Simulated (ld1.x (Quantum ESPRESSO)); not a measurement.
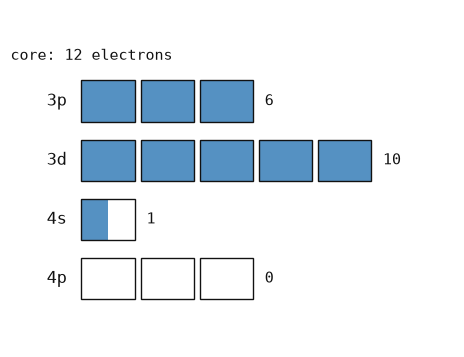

The valence shells of the reference configuration: a box for each of the 2l + 1 orbitals, shaded by the share of the shell that is filled, with the electron count at the right.

## Pseudopotential generation for Zn (part 1 of 2)

Zinc (Zn, Z = 30), core [Ne] 3s2, reference valence 3p6 3d10 4s1 4p0 (an ion of charge +1), valence charge 18. Computed at this level: RRKJ potential, PBEsol, scalar-relativistic, made with ld1.x (Quantum ESPRESSO) 7.5.

**Input**
```
 &input
   title='Zn', zed=30., rel=1, dft='PBESOL', iswitch=3,
   config='[Ar] 3d10 4s1 4p0',
   nld=3, rlderiv=2.25, eminld=-9.0, emaxld=5.0, deld=0.04
 /
 &inputp
   pseudotype=2, tm=.false., rho0=0.01, lloc=1,
   nlcc=.true.,
   file_pseudopw='Zn.UPF', file_wfcaegen='ae.wfc', file_wfcncgen='nc.wfc', file_beta='beta', file_chi='chi'
 /
3
4S  1  0   1.00   0.00  2.05  2.05  0.0
3D  3  2  10.00   0.00  1.10  1.10  0.0
3P  2  1   6.00   0.00  1.00  1.00  0.0
 &test
   configts(1)='3p6 3d10 4s1 4p0'
 /
```

**Input of the test run**
```
 &input
   title='Zn', zed=30., rel=1, dft='PBESOL', iswitch=2,
   config='[Ar] 3d10 4s1 4p0'
 /
 &test
   file_pseudo='Zn.UPF', nconf=8,
   configts(1)='3p6 3d10 4s1 4p0',
   configts(2)='3p6 3d10 4s2 4p0',
   configts(3)='3p6 3d10 4s0 4p0',
   configts(4)='3p6 3d9 4s0 4p0',
   configts(5)='3p6 3d10 4s0 4p2',
   configts(6)='3p6 3d9 4s2 4p1',
   configts(7)='3p6 3d10 4s1 4p1',
   configts(8)='3p5 3d10 4s2 4p0'
 /
```

Launched with:
```bash
ld1.x < Zn.in > Zn.out
```

**Output**
```
     Program LD1 v.7.5
     --------------------------- All-electron run ----------------------------

     Zn
     scalar relativistic calculation

     atomic number is 30.00
     dft =PBESOL   lsd =0 sic =0 latt =0  beta=0.20 tr2=1.0E-14
     Exchange-correlation= PBESOL
                           (   1   4  10   8   0   0   0)
     mesh =1201 r(mesh) =  99.36527 a.u. xmin = -7.00 dx = 0.01250
     1 Ry =  13.60569312 eV, c = 137.03599908

     n l     nl                  e(Ry)          e(Ha)          e(eV)
     1 0     1S 1( 2.00)      -700.2181      -350.1091     -9526.9528
     2 0     2S 1( 2.00)       -85.7570       -42.8785     -1166.7835
     2 1     2P 1( 6.00)       -74.4532       -37.2266     -1012.9877
     3 0     3S 1( 2.00)       -10.1865        -5.0933      -138.5949
     3 1     3P 1( 6.00)        -6.8311        -3.4156       -92.9424
     3 2     3D 1(10.00)        -1.4547        -0.7273       -19.7920
     4 0     4S 1( 1.00)        -1.0279        -0.5139       -13.9846
     4 1     4P 1( 0.00)        -0.5666        -0.2833        -7.7086

     final scf error:  3.9E-15 reached in  28 iterations

     Etot =   -3588.475779 Ry,   -1794.237890 Ha,  -48823.700232 eV

     Ekin =    3645.269627 Ry,    1822.634813 Ha,   49596.419889 eV
     Encl =   -8630.348858 Ry,   -4315.174429 Ha, -117421.878106 eV
     Eh   =    1536.321844 Ry,     768.160922 Ha,   20902.723551 eV
     Exc  =    -139.718392 Ry,     -69.859196 Ha,   -1900.965567 eV

     normalization and overlap integrals

     s(1S/1S) =  1.000000  <r> =   0.0503  <r2> =    0.0034  r(max) =   0.0329
     s(2S/2S) =  1.000000  <r> =   0.2264  <r2> =    0.0604  r(max) =   0.1894
     s(2P/2P) =  1.000000  <r> =   0.1984  <r2> =    0.0482  r(max) =   0.1513
     s(3S/3S) =  1.000000  <r> =   0.6819  <r2> =    0.5376  r(max) =   0.5908
     s(3P/3P) =  1.000000  <r> =   0.7141  <r2> =    0.6030  r(max) =   0.5908
     s(3D/3D) =  1.000000  <r> =   0.8969  <r2> =    1.0764  r(max) =   0.5691
     s(4S/4S) =  1.000000  <r> =   2.3903  <r2> =    6.5813  r(max) =   1.9864
     s(4P/4P) =  1.000000  <r> =   3.1352  <r2> =   11.4580  r(max) =   2.5189

     ------------------------ End of All-electron run ------------------------

     --------------------- Generating NC pseudopotential ---------------------

      Generating local pot.: lloc=1, matching radius rcloc =   1.0000

      Computing core charge for nlcc:

       r > 0.31 : true rho core
       r < 0.31 : rho core = a sin(br)/r    a=  81.48  b=   8.26

      Integrated core pseudo-charge :   6.15

      Wfc   4S  rcut= 2.062  Estimated cut-off energy=       10.58 Ry
      Using 4 Bessel functions for this wfc, rho(0) = 0.010
      This function has    0 nodes for 0 < r <    2.062

      Wfc   3D  rcut= 1.104  Estimated cut-off energy=      191.98 Ry
      This function has    0 nodes for 0 < r <    1.104

     ------------------- End of pseudopotential generation -------------------

     --------------------------- All-electron run ----------------------------

     Zn
     scalar relativistic calculation

     atomic number is 30.00
     dft =PBESOL   lsd =0 sic =0 latt =0  beta=0.20 tr2=1.0E-14
     Exchange-correlation= PBESOL
                           (   1   4  10   8   0   0   0)
     mesh =1201 r(mesh) =  99.36527 a.u. xmin = -7.00 dx = 0.01250
     1 Ry =  13.60569312 eV, c = 137.03599908

     n l     nl                  e(Ry)          e(Ha)          e(eV)
     1 0     1S 1( 2.00)      -700.2181      -350.1091     -9526.9528
     2 0     2S 1( 2.00)       -85.7570       -42.8785     -1166.7835
     2 1     2P 1( 6.00)       -74.4532       -37.2266     -1012.9877
     3 0     3S 1( 2.00)       -10.1865        -5.0933      -138.5949
     3 1     3P 1( 6.00)        -6.8311        -3.4156       -92.9424
     3 2     3D 1(10.00)        -1.4547        -0.7273       -19.7920
     4 0     4S 1( 1.00)        -1.0279        -0.5139       -13.9846
     4 1     4P 1( 0.00)        -0.5666        -0.2833        -7.7086

     final scf error:  3.9E-15 reached in  28 iterations

     Etot =   -3588.475779 Ry,   -1794.237890 Ha,  -48823.700232 eV

     Ekin =    3645.269627 Ry,    1822.634813 Ha,   49596.419889 eV
     Encl =   -8630.348858 Ry,   -4315.174429 Ha, -117421.878106 eV
     Eh   =    1536.321844 Ry,     768.160922 Ha,   20902.723551 eV
     Exc  =    -139.718392 Ry,     -69.859196 Ha,   -1900.965567 eV

     normalization and overlap integrals

     s(1S/1S) =  1.000000  <r> =   0.0503  <r2> =    0.0034  r(max) =   0.0329
     s(2S/2S) =  1.000000  <r> =   0.2264  <r2> =    0.0604  r(max) =   0.1894
     s(2P/2P) =  1.000000  <r> =   0.1984  <r2> =    0.0482  r(max) =   0.1513
     s(3S/3S) =  1.000000  <r> =   0.6819  <r2> =    0.5376  r(max) =   0.5908
     s(3P/3P) =  1.000000  <r> =   0.7141  <r2> =    0.6030  r(max) =   0.5908
     s(3D/3D) =  1.000000  <r> =   0.8969  <r2> =    1.0764  r(max) =   0.5691
     s(4S/4S) =  1.000000  <r> =   2.3903  <r2> =    6.5813  r(max) =   1.9864
     s(4P/4P) =  1.000000  <r> =   3.1352  <r2> =   11.4580  r(max) =   2.5189

     ------------------------ End of All-electron run ------------------------

     Computing logarithmic derivative in   2.23686
     Computing logarithmic derivative in   2.23686
     Computing the partial wave expansion
     R is outside the sphere for l=    0 j= 0.00
       no projector for channel:   1
     R is outside the sphere for l=    2 j= 0.00

     ---------------------- Testing the pseudopotential ----------------------

     Zn
     scalar relativistic calculation

     atomic number is 30.00   valence charge is 18.00
     dft =PBESOL   lsd =0 sic =0 latt =0  beta=0.20 tr2=1.0E-14
     mesh =1201 r(mesh) =  99.36527 xmin = -7.00 dx = 0.01250

     n l     nl             e AE (Ry)        e PS (Ry)    De AE-PS (Ry)
     2 1     3P   1( 6.00)       -6.83114       -6.83119        0.00004
     3 2     3D   1(10.00)       -1.45468       -1.45469        0.00001
     1 0     4S   1( 1.00)       -1.02785       -1.02785        0.00000
     3 1     4P   1( 0.00)       -0.56657       -0.56911        0.00253

     eps = 5.7E-15  iter = 14

     Etot =   -3588.475779 Ry,   -1794.237890 Ha,  -48823.700232 eV
     Etotps =  -365.475398 Ry,    -182.737699 Ha,   -4972.546104 eV

     Ekin =     239.462894 Ry,     119.731447 Ha,    3258.058656 eV
     Encl =    -796.897252 Ry,    -398.448626 Ha,  -10842.339459 eV
     Ehrt =     296.142834 Ry,     148.071417 Ha,    4029.228522 eV
     Ecxc =     -60.668126 Ry,     -30.334063 Ha,    -825.431901 eV
     (Ecc =     -21.148251 Ry,     -10.574125 Ha,    -287.736611 eV)
     Epseu=     -43.515749 Ry,     -21.757874 Ha,    -592.061922 eV

     ---------------------- End of pseudopotential test ----------------------
```

**Output of the test run (extracts)**
```
     ---------------------- Testing the pseudopotential ----------------------

     Zn
     scalar relativistic calculation

     atomic number is 30.00   valence charge is 18.00
     dft =PBESOL   lsd =0 sic =0 latt =0  beta=0.20 tr2=1.0E-14
     mesh =1201 r(mesh) =  99.36527 xmin = -7.00 dx = 0.01250

     n l     nl             e AE (Ry)        e PS (Ry)    De AE-PS (Ry)
     2 1     3P   1( 6.00)       -6.83114       -6.83119        0.00004
     3 2     3D   1(10.00)       -1.45468       -1.45469        0.00001
     1 0     4S   1( 1.00)       -1.02785       -1.02785        0.00000
     3 1     4P   1( 0.00)       -0.56657       -0.56911        0.00253

     eps = 4.6E-15  iter = 17

     Etot =   -3588.475779 Ry,   -1794.237890 Ha,  -48823.700231 eV
     Etotps =  -365.475392 Ry,    -182.737696 Ha,   -4972.546034 eV

     Ekin =     239.462899 Ry,     119.731450 Ha,    3258.058723 eV
     Encl =    -796.897250 Ry,    -398.448625 Ha,  -10842.339427 eV
     Ehrt =     296.142832 Ry,     148.071416 Ha,    4029.228493 eV
     Ecxc =     -60.668126 Ry,     -30.334063 Ha,    -825.431899 eV
     (Ecc =     -21.148251 Ry,     -10.574125 Ha,    -287.736611 eV)
     Epseu=     -43.515749 Ry,     -21.757874 Ha,    -592.061923 eV

     ---------------------- End of pseudopotential test ----------------------

     ---------------------- Testing the pseudopotential ----------------------

     Zn
     scalar relativistic calculation

     atomic number is 30.00   valence charge is 18.00
     dft =PBESOL   lsd =0 sic =0 latt =0  beta=0.20 tr2=1.0E-14
     mesh =1201 r(mesh) =  99.36527 xmin = -7.00 dx = 0.01250

     n l     nl             e AE (Ry)        e PS (Ry)    De AE-PS (Ry)
     2 1     3P   1( 6.00)       -6.11918       -6.12376        0.00458
     3 2     3D   1(10.00)       -0.74737       -0.74943        0.00206
     1 0     4S   1( 2.00)       -0.44082       -0.44051       -0.00032
     3 1     4P   1( 0.00)       -0.07904       -0.08036        0.00132

     eps = 7.3E-15  iter = 14

     Etot =   -3589.203378 Ry,   -1794.601689 Ha,  -48833.599715 eV
     Etotps =  -366.202837 Ry,    -183.101418 Ha,   -4982.443415 eV
     dEtot_ae =      -0.727599 Ry
     dEtot_ps =      -0.727444 Ry,   Delta E=      -0.000155 Ry

     Ekin =     238.542907 Ry,     119.271454 Ha,    3245.541590 eV
     Encl =    -809.339563 Ry,    -404.669781 Ha,  -11011.625720 eV
     Ehrt =     308.447769 Ry,     154.223885 Ha,    4196.645692 eV
     Ecxc =     -61.061636 Ry,     -30.530818 Ha,    -830.785878 eV
     (Ecc =     -21.148251 Ry,     -10.574125 Ha,    -287.736611 eV)
     Epseu=     -42.792314 Ry,     -21.396157 Ha,    -582.219099 eV

     ---------------------- End of pseudopotential test ----------------------

     ---------------------- Testing the pseudopotential ----------------------

     Zn
     scalar relativistic calculation

     atomic number is 30.00   valence charge is 18.00
     dft =PBESOL   lsd =0 sic =0 latt =0  beta=0.20 tr2=1.0E-14
     mesh =1201 r(mesh) =  99.36527 xmin = -7.00 dx = 0.01250

     n l     nl             e AE (Ry)        e PS (Ry)    De AE-PS (Ry)
     2 1     3P   1( 6.00)       -7.65251       -7.64638       -0.00613  !
     3 2     3D   1(10.00)       -2.26633       -2.26400       -0.00234
     1 0     4S   1( 0.00)       -1.67795       -1.67974        0.00179
     3 1     4P   1( 0.00)       -1.13417       -1.13856        0.00439

     eps = 2.9E-15  iter = 16

     Etot =   -3587.127202 Ry,   -1793.563601 Ha,  -48805.351898 eV
     Etotps =  -364.125965 Ry,    -182.062983 Ha,   -4954.186142 eV
     dEtot_ae =       1.348578 Ry
     dEtot_ps =       1.349427 Ry,   Delta E=      -0.000850 Ry

     Ekin =     240.797579 Ry,     120.398789 Ha,    3276.217960 eV
     Encl =    -782.636961 Ry,    -391.318481 Ha,  -10648.318321 eV
     Ehrt =     282.702826 Ry,     141.351413 Ha,    3846.367892 eV
     Ecxc =     -60.270785 Ry,     -30.135392 Ha,    -820.025802 eV
     (Ecc =     -21.148251 Ry,     -10.574125 Ha,    -287.736611 eV)
     Epseu=     -44.718624 Ry,     -22.359312 Ha,    -608.427870 eV

     ---------------------- End of pseudopotential test ----------------------

     ---------------------- Testing the pseudopotential ----------------------

     Zn
     scalar relativistic calculation

     atomic number is 30.00   valence charge is 18.00
     dft =PBESOL   lsd =0 sic =0 latt =0  beta=0.20 tr2=1.0E-14
     mesh =1201 r(mesh) =  99.36527 xmin = -7.00 dx = 0.01250

     n l     nl             e AE (Ry)        e PS (Ry)    De AE-PS (Ry)
     2 1     3P   1( 6.00)       -9.17772       -9.18049        0.00277
     3 2     3D   1( 9.00)       -3.72556       -3.72462       -0.00094
     1 0     4S   1( 0.00)       -2.59338       -2.59249       -0.00089
     3 1     4P   1( 0.00)       -1.93722       -1.94604        0.00882  !

     eps = 6.7E-15  iter = 12

     Etot =   -3584.149866 Ry,   -1792.074933 Ha,  -48764.843178 eV
     Etotps =  -361.150021 Ry,    -180.575011 Ha,   -4913.696362 eV
     dEtot_ae =       4.325914 Ry
     dEtot_ps =       4.325371 Ry,   Delta E=       0.000543 Ry

     Ekin =     235.508368 Ry,     117.754184 Ha,    3204.254584 eV
     Encl =    -753.332643 Ry,    -376.666321 Ha,  -10249.612756 eV
     Ehrt =     259.215552 Ry,     129.607776 Ha,    3526.807259 eV
     Ecxc =     -58.831763 Ry,     -29.415882 Ha,    -800.446914 eV
     (Ecc =     -21.148251 Ry,     -10.574125 Ha,    -287.736611 eV)
     Epseu=     -43.709536 Ry,     -21.854768 Ha,    -594.698534 eV

     ---------------------- End of pseudopotential test ----------------------

     ---------------------- Testing the pseudopotential ----------------------

     Zn
     scalar relativistic calculation

     atomic number is 30.00   valence charge is 18.00
     dft =PBESOL   lsd =0 sic =0 latt =0  beta=0.20 tr2=1.0E-14
     mesh =1201 r(mesh) =  99.36527 xmin = -7.00 dx = 0.01250

     n l     nl             e AE (Ry)        e PS (Ry)    De AE-PS (Ry)
     2 1     3P   1( 6.00)       -6.42258       -6.41337       -0.00921  !
     3 2     3D   1(10.00)       -1.04286       -1.03649       -0.00637  !
     1 0     4S   1( 0.00)       -0.62447       -0.62315       -0.00132
     3 1     4P   1( 2.00)       -0.21070       -0.21105        0.00035

     eps = 1.1E-15  iter = 17

     Etot =   -3588.424042 Ry,   -1794.212021 Ha,  -48822.996307 eV
     Etotps =  -365.426974 Ry,    -182.713487 Ha,   -4971.887272 eV
     dEtot_ae =       0.051737 Ry
     dEtot_ps =       0.048418 Ry,   Delta E=       0.003319 Ry

     Ekin =     240.864463 Ry,     120.432232 Ha,    3277.127973 eV
     Encl =    -804.620079 Ry,    -402.310040 Ha,  -10947.413876 eV
     Ehrt =     303.448096 Ry,     151.724048 Ha,    4128.621670 eV
     Ecxc =     -60.872506 Ry,     -30.436253 Ha,    -828.212631 eV
     (Ecc =     -21.148251 Ry,     -10.574125 Ha,    -287.736611 eV)
     Epseu=     -44.246949 Ry,     -22.123474 Ha,    -602.010408 eV

     ---------------------- End of pseudopotential test ----------------------
```

(Continued in part 2.) Outcome of the run: generated, with a ghost state.

Time and hardware: the calculation behind this needed 1.4 s of wall time on one thread (processor not recorded).
